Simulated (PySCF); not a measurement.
# NMR shielding calculation of C₄H₃F₃O₂

System: C₄H₃F₃O₂ (2-(trifluoromethyl)acrylic acid).
Method: GIAO PBE0/pcSseg-1 NMR shielding, non-relativistic, gas phase (PySCF 2.14.0).

The geometry comes from this level: GFN2-xTB. It belongs to a series of runs on one base structure; here: PBE0/pcSseg-1; grid level 1. Figures and captions count atoms from 1; the log counts them from 0 in places.

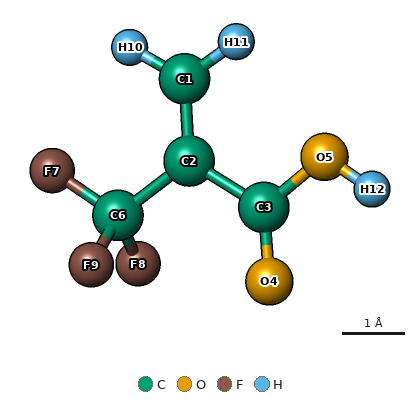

*The input geometry (ball-and-stick view, seen at a tilt; atoms are numbered from 1 in the order of the input).*

### The input
```
{"job": {"kind": "nmr", "xc": "PBE0", "basis": "pcSseg-1", "pop": false, "grid": 1}, "charge": 0, "multiplicity": 1}
C     -0.525892     1.306389     0.619413
C     -0.178967     0.145109     0.078429
C      1.232045    -0.242892    -0.220306
O      1.556606    -1.278071    -0.730462
O      2.102299     0.700906     0.146915
C     -1.203266    -0.901575    -0.295864
F     -2.451690    -0.509616     0.006193
F     -1.200017    -1.168319    -1.606524
F     -1.006030    -2.056588     0.348714
H     -1.555735     1.554255     0.816732
H      0.225591     2.033514     0.874458
H      3.006253     0.416201    -0.063727
```

The first line tells a small driver script what to run in PySCF; the rest is the geometry in Å.

Machine: 1 CPU thread, shared host.

Run as:
```bash
OMP_NUM_THREADS=1 python <driver script> task.json out
```

### What the program printed
```
final grid: 54400 points
cycle   1  E = -603.2711490067  dE =  1.741e+00  |g| = 1.250e+00  |ddm| = 3.299e+00
cycle   2  E = -602.7702880125  dE =  5.009e-01  |g| = 2.121e+00  |ddm| = 2.416e+00
cycle   3  E = -603.5236817226  dE = -7.534e-01  |g| = 3.347e-01  |ddm| = 1.821e+00
cycle   4  E = -603.5431931003  dE = -1.951e-02  |g| = 1.029e-01  |ddm| = 2.970e-01
cycle   5  E = -603.5447785912  dE = -1.585e-03  |g| = 3.237e-02  |ddm| = 8.372e-02
cycle   6  E = -603.5450011207  dE = -2.225e-04  |g| = 8.844e-03  |ddm| = 3.111e-02
cycle   7  E = -603.5450180959  dE = -1.698e-05  |g| = 2.776e-03  |ddm| = 8.292e-03
cycle   8  E = -603.5450198791  dE = -1.783e-06  |g| = 5.026e-04  |ddm| = 2.283e-03
cycle   9  E = -603.5450199290  dE = -4.996e-08  |g| = 1.954e-04  |ddm| = 7.238e-04
cycle  10  E = -603.5450199353  dE = -6.251e-09  |g| = 5.373e-05  |ddm| = 1.714e-04
cycle  11  E = -603.5450199357  dE = -4.154e-10  |g| = 1.564e-05  |ddm| = 4.498e-05
converged SCF energy = -603.5450199357

GIAO shielding tensors (ppm)
atom      isotropic    diamagn.    paramagn.     s11        s22        s33       span
  0 C       45.275     251.247    -205.972    -76.029     38.210    173.643    249.672
  1 C       47.865     265.155    -217.290    -57.618     72.529    128.685    186.303
  2 C       21.996     245.742    -223.746    -81.605     68.124     79.467    161.072
  3 O     -104.500     401.352    -505.852   -343.935   -252.878    283.312    627.247
  4 O      138.273     392.183    -253.910     -9.242    163.848    260.214    269.456
  5 C       56.378     237.540    -181.162     47.987     56.646     64.500     16.513
  6 F      263.451     472.564    -209.114    181.927    256.369    352.056    170.129
  7 F      248.650     472.605    -223.954    168.902    246.392    330.657    161.756
  8 F      249.521     472.614    -223.093    170.226    247.294    331.042    160.816
  9 H       24.717      29.554      -4.837     20.920     23.446     29.784      8.864
 10 H       24.562      29.781      -5.219     21.857     23.216     28.612      6.755
 11 H       25.446      29.576      -4.130     20.173     22.261     33.906     13.734
```

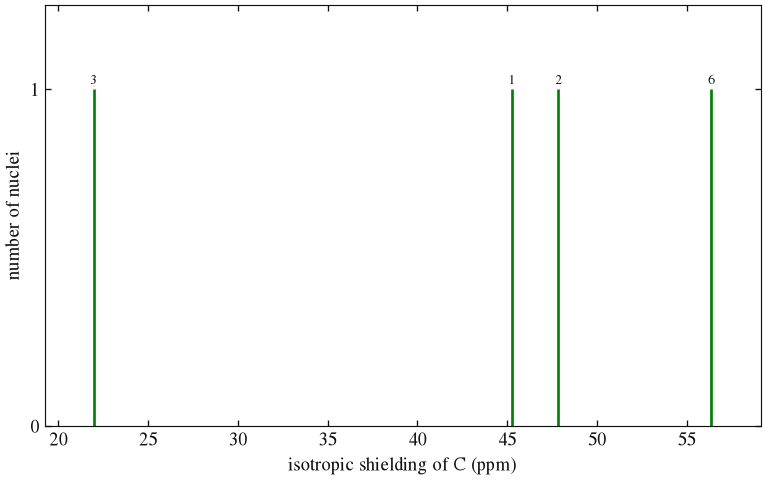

*Isotropic shieldings of the carbon nuclei in this fixed geometry, labelled by atom number; shielding grows to the right, so chemical shift grows to the left.*

The least shielded is C3 (22.0 ppm), the most shielded C6 (56.4 ppm).

### Summary

| quantity | value |
| --- | --- |
| outcome | converged |
| total energy | −603.545020 hartree |
| HOMO | −8.69 eV |
| LUMO | −2.11 eV |
| dipole moment | 4.04 D |
| isotropic shielding, C | 22.0 to 56.4 ppm |
| isotropic shielding, O | −104.5 to 138.3 ppm |
| isotropic shielding, F | 248.7 to 263.5 ppm |
| isotropic shielding, H | 24.6 to 25.4 ppm |
| wall time | 6.7 s |
| peak memory | 0.83 GiB |

### Notes

Settings noted for this run: PBE0/pcSseg-1; grid level 1.

Hardware used: one thread of AMD EPYC 9R45. The machine was shared with other jobs.
